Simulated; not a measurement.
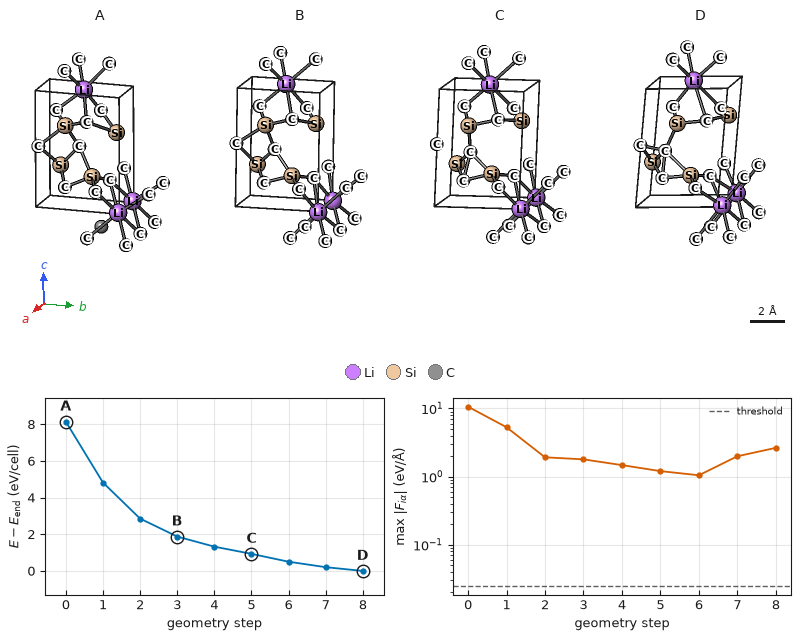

Frames of a relaxation of solid LiSi2C3 (a generated structure, set up in P1) (coarse preliminary run), marked on the history of the run. A ball-and-stick model of the cell of the calculation, seen slightly off an axis.

The calculation used DFT PBE, scalar-relativistic, plane waves, PAW. Settings: plane-wave cutoff 420 eV; k-point mesh 8 × 4 × 4; occupations gaussian; smearing width 0.2 eV; no spin polarisation; cell and atoms relaxed; force threshold 0.025 eV/Å; at most 60 steps.

Describe the path.

The run was cut off at its time limit before the relaxation converged, so the last structure is only a point on the way. After 8 geometry steps the energy has fallen by 8.145 eV per cell of the calculation. The largest force component goes from 11 to 2.6 eV/Å. The pressure goes from 17.90 to 4.67 GPa. A C atom moves most relative to the cell: 1.32 Å roughly along [3 −2 0]. Largest moves by element: C 1.32 Å, Si 0.71 Å, Li 0.37 Å. Cell: a 3.030 → 3.137 Å (+3.6 %), b 5.309 → 5.212 Å (−1.8 %), c 7.249 → 7.455 Å (+2.9 %), α 90.4° → 79.8°, β 89.2° → 89.6°, γ 88.5° → 87.6°. Volume +2.9 %. Some distances before and after: C–Si 2.555 → 4.409 Å, Si–Si 3.034 → 4.287 Å, C–C 2.865 → 1.733 Å, C–C 2.651 → 1.661 Å. New bonds form: C–C (2.52 → 1.53 Å). Bond angles that change, for instance: C–Si–C 145.4° → 104.3°, Li–C–Si 170.9° → 135.9°, Si–C–Si 83.4° → 118.2°. The space group stays P1 (No. 1). From step 0 to 3: a C atom moves most (0.50 Å), volume +2.9 %, energy −6.268 eV per cell of the calculation. From step 3 to 5: a C atom moves most (0.42 Å), volume +1.6 %, energy −0.944 eV per cell of the calculation. From step 5 to 8: a C atom moves most (0.47 Å), volume −1.6 %, energy −0.932 eV per cell of the calculation.

```
step  E − E(0), meV/atom  largest force component, eV/Å  pressure, GPa  volume, Å³/atom
   0                0.00                        10.6001          17.90            9.710
   1             -276.84                         5.2976           9.02            9.699
   2             -440.71                         1.9207           4.50            9.766
   3             -522.32                         1.7914           0.20            9.989
   4             -568.28                         1.4751          -0.31           10.054
   5             -601.03                         1.2042          -1.87           10.152
   6             -636.80                         1.0469          -0.08           10.024
   7             -661.58                         1.9900           2.07            9.965
   8             -678.71                         2.6425           4.67            9.990
```

Time and hardware: the PBE cell relaxation behind this (12 atoms in its input) was stopped at its time limit after 5.1 min of wall time on one thread of Arm Neoverse V2, with a peak memory of 0.55 GiB. The command was `dft run input.yaml --threads 1 --pin off --max-ram 2048MiB --backend cpu --events-out ev --progress --plain --runs-dir out`. The host was shared with other jobs. The program was a development build.
